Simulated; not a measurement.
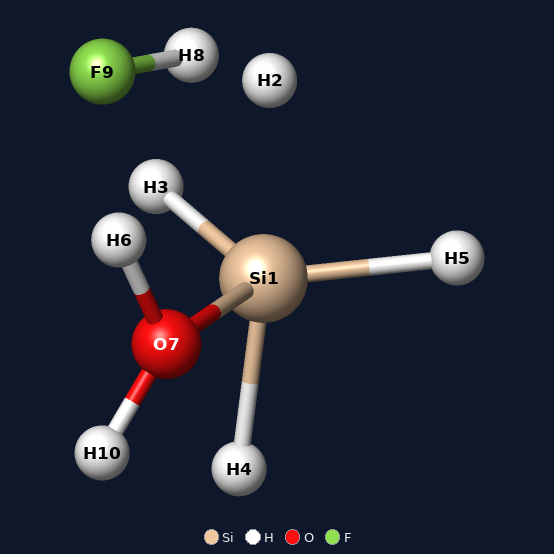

Sticks follow a distance rule. Harmonic vibrations computed with RKS PBE0-D4/def2-TZVP at a stationary point of the same level.

Minimum or transition state?

A first-order saddle point: one imaginary frequency, 901i cm⁻¹.

How many vibrational modes are there, and where do they lie?

24 modes: 901i, 123, 250, 351, 405, 537, 588, 821, 833, 859, 1011, 1028, 1071, 1086, 1161, 1196, 1423, 1809, 1844, 2051, 2209, 2233, 2394, 3863 cm⁻¹.

Time and hardware: the PBE0-D4/def2-TZVP vibrational analysis behind this (10 atoms in its input) took 57 s on 4 threads (processor not recorded). The program was a development build.
